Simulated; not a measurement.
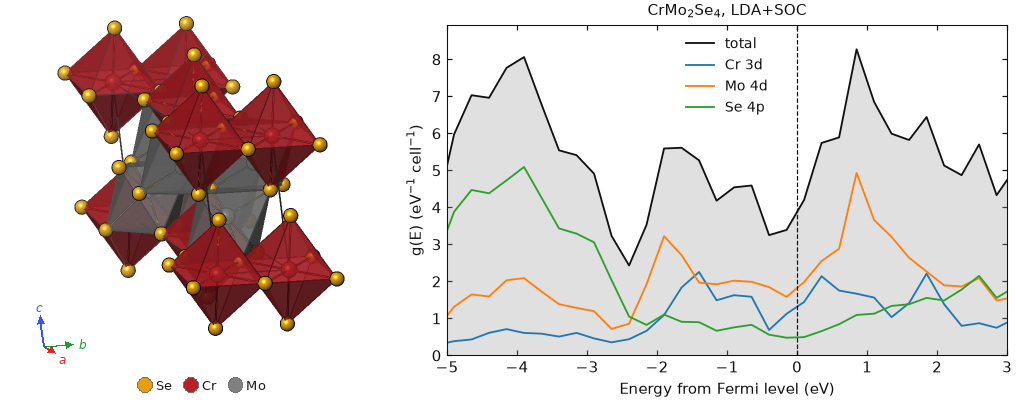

Figure made from data computed with an electronic-structure code.

Density of states, beside the structure. Energies are counted from the Fermi level. The partial curves are projected on Löwdin-orthogonalised atomic shells.

Input of the run:

```
crystal:
  lattice:
    - [0.0, 3.398232, 0.0]
    - [2.812541, -1.699116, 6.119631]
    - [6.247244, 0.0, 0.0]
  atoms:
    - { symbol: Se, position: [0.3675, 0.735, 0.9726] }
    - { symbol: Se, position: [0.6325, 0.265, 0.0274] }
    - { symbol: Cr, position: [0.0, 0.0, 0.0], spin: 3, spin_axis: [0.89443, 0.44721, 0.0] }
    - { symbol: Se, position: [0.8938, 0.7876, 0.4493] }
    - { symbol: Se, position: [0.1062, 0.2124, 0.5507] }
    - { symbol: Mo, position: [0.2561, 0.5122, 0.6904], spin: 2, spin_axis: [-0.89443, 0.44721, 0.0] }
    - { symbol: Mo, position: [0.7439, 0.4878, 0.3096], spin: 2, spin_axis: [0.89443, 0.44721, 0.0] }
kpoints:
  mp_grid: { grid: [6, 3, 3], shift: [0.5, 0.5, 0.5] }
magnetization:
  noncollinear: true
  spin_orbit: true
scf:
  occupations: { method: gaussian, width: 0.1993 }
  lower_state_search: "off"
  max_iter: 200
hamiltonian:
  pseudopotentials: { kind: paw_fr }
  xc: lda
basis:
  ecutwfc: 420
  fft_grid_basis: typed
output:
  forces: true
  stress: true
  eigenvalues: true
  bader: true
  populations: true
  elf: true
  write_potential: true
  volumetric_format: npy
  dos:
    e_range: [-12, 8]
    de: 0.05
    projected: { site_lists: { Cr: [Cr], Mo: [Mo], Se: [Se] } }
    method: { smearing: { sigma: 0.1, scheme: gaussian } }
checkpoint:
  read: saved_state
```

What is the density of states at the Fermi level?

It is a metal. The density of states at the Fermi level is about 3.8 per eV and cell (mean within 0.25 eV), or 0.54 per atom.

What carries the states at the Fermi level?

By projected weight, the states within 0.3 eV of the Fermi level are Mo 4d (50 %), Cr 3d (35 %) and Se 4p (15 %).

The run is magnetic, with a net spin moment of 3.4 μB a cell, so time reversal doesn't pair the spinor levels. The structure was built from a prototype or by substitution, so it need not be a known phase. The atoms aren't at rest in this cell (largest force 1.1 eV/Å), so the relaxed material can differ. The cell is at −7 GPa in this functional.

The run behind this (7 atoms in its input) needed 3.3 min (wall time) on 4 threads (processor not recorded). The program was a development build.
